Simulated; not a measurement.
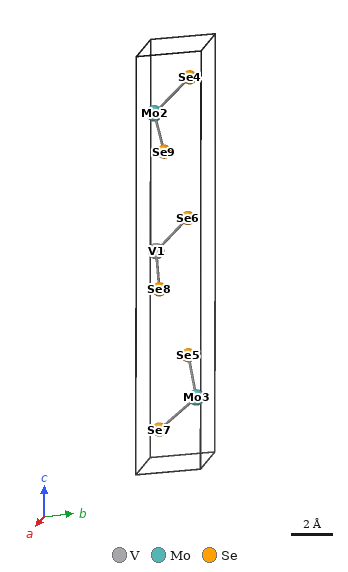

Starting structure of solid VMo₂Se₆ (a generated structure, set up in P1) (coarse preliminary run). A ball-and-stick model of the cell of the calculation, seen slightly off an axis.

Computed with an electronic-structure code, DFT PBE, scalar-relativistic, plane waves, PAW.

The input:
```yaml
crystal:
  lattice:
    - [3.3080177368, 0.0315654109, -0.0106216021]
    - [-1.6266724206, 2.8865424092, 0.0209820863]
    - [-0.0688870493, 0.117360389, 21.2388296081]
  atoms:
    - { symbol: V, position: [0.0729406911, 1.1046552834, 0.4953869692] }
    - { symbol: Mo, position: [0.0348478156, 0.0642657708, 0.8239262034] }
    - { symbol: Mo, position: [-0.0301536881, 0.9276340541, 0.1712007955] }
    - { symbol: Se, position: [0.355319024, 0.6804600036, 0.9148419782] }
    - { symbol: Se, position: [0.35504266, 0.6663539612, 0.250368554] }
    - { symbol: Se, position: [0.2903378982, 0.640773104, 0.5762623158] }
    - { symbol: Se, position: [0.6287763142, 0.2823200261, 0.0891738122] }
    - { symbol: Se, position: [0.6496167491, 0.2824182607, 0.4253951667] }
    - { symbol: Se, position: [0.643272536, 0.3511195362, 0.753444205] }
basis:
  ecutwfc: 420
kpoints:
  mp_grid: { grid: [6, 6, 1] }
hamiltonian:
  xc: pbe
scf:
  occupations: { method: gaussian, width: 0.2 }
  lower_state_search: "off"
output:
  forces: true
  stress: true
  eigenvalues: true
relax:
  adjacent_minimum: "off"
  f_tol: 0.025
  max_steps: 60
  cell: { stress_tol: 0.25 }
```

Command:
```bash
dft run input.yaml --threads 1 --pin off --max-ram 2560MiB --backend cpu --events-out ev --progress --plain --runs-dir out
```

**Where does the relaxation end?**

The atom that moves furthest relative to the cell is V1 (0.30 Å in a general direction near [−2 −3 0]). Largest moves by element: V 0.30 Å, Se 0.17 Å, Mo 0.17 Å. The drawn cell changes as follows: a 3.308 → 3.300 Å (−0.3 %), b 3.313 → 3.300 Å (−0.4 %), c 21.239 → 21.795 Å (+2.6 %), α 89.3° → 90.0°, γ 118.9° → 120.0°; the volume changes by +0.8 %. Near-neighbour distances that change, for instance: V1–Se6 2.857 → 2.482 Å, V1–Se8 2.826 → 2.482 Å, Mo2–Se9 2.313 → 2.562 Å, V1–Se8 (another image) 2.264 → 2.483 Å. Among the angles between lasting bonds that change: Se6–V1–Se8 160.5° → 180.0°, Se6–V1–Se8 163.4° → 180.0°, Se6–V1–Se8 112.3° → 96.7°. The space group stays P1 (No. 1). Over 5 accepted moves (6 points after the start) the energy falls by 156 meV per atom. Largest force component: 4.3 eV/Å at the start, 0.0027 eV/Å at the end. The pressure goes from 1.89 to 0.00 GPa. The SCF was repeated once at an unchanged geometry on a basis and grid sized afresh for the cell, which shifted the energy by less than 0.05 meV per atom at most. The run took 7.2 min on 1 thread of Intel(R) Xeon(R) Processor @ 2.50GHz (Skylake/Cascade Lake), with other jobs on the host, peak memory 0.62 GiB.

Step by step:

```json
{"step": "0", "E − E(0), meV/atom": "0.00", "largest force component, eV/Å": "4.2781", "pressure, GPa": "1.89", "volume, Å³/atom": "22.654", "note": ""}
{"step": "1", "E − E(0), meV/atom": "-129.99", "largest force component, eV/Å": "1.5351", "pressure, GPa": "2.48", "volume, Å³/atom": "22.267", "note": ""}
{"step": "2", "E − E(0), meV/atom": "-150.61", "largest force component, eV/Å": "0.5049", "pressure, GPa": "-0.56", "volume, Å³/atom": "22.152", "note": ""}
{"step": "3", "E − E(0), meV/atom": "-154.64", "largest force component, eV/Å": "0.1764", "pressure, GPa": "-0.19", "volume, Å³/atom": "22.550", "note": ""}
{"step": "4", "E − E(0), meV/atom": "-155.29", "largest force component, eV/Å": "0.1531", "pressure, GPa": "0.12", "volume, Å³/atom": "22.782", "note": ""}
{"step": "5", "E − E(0), meV/atom": "-155.61", "largest force component, eV/Å": "0.0027", "pressure, GPa": "0.00", "volume, Å³/atom": "22.835", "note": ""}
{"step": "6", "E − E(0), meV/atom": "-155.64", "largest force component, eV/Å": "0.0027", "pressure, GPa": "0.00", "volume, Å³/atom": "22.835", "note": "same geometry, new basis"}
```

The structure at the end:

```
V Mo Se
1.0
     3.29979   -0.00003   -0.01170
    -1.65000    2.85771    0.00003
    -0.07341   -0.04403   21.79466
V Mo Se
1 2 6
Direct
  0.00547 0.00866 0.49979
  0.01046 0.02501 0.82973
  0.98412 0.96634 0.17048
  0.34843 0.69400 0.90835
  0.32235 0.63550 0.24913
  0.34341 0.67763 0.57283
  0.64600 0.29724 0.09187
  0.66767 0.33984 0.42674
  0.67210 0.35579 0.75108
```

After the run, drawn alike:

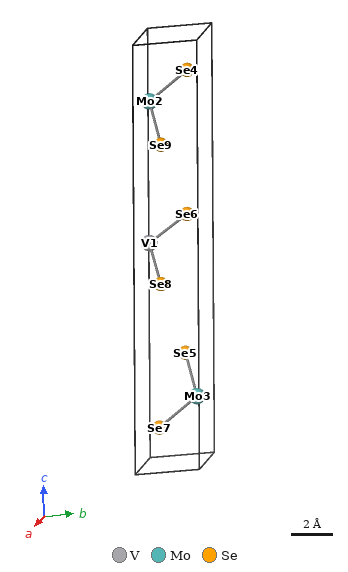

Limits of the set-up: layers or molecules are held without a dispersion correction, so their spacing is unreliable.
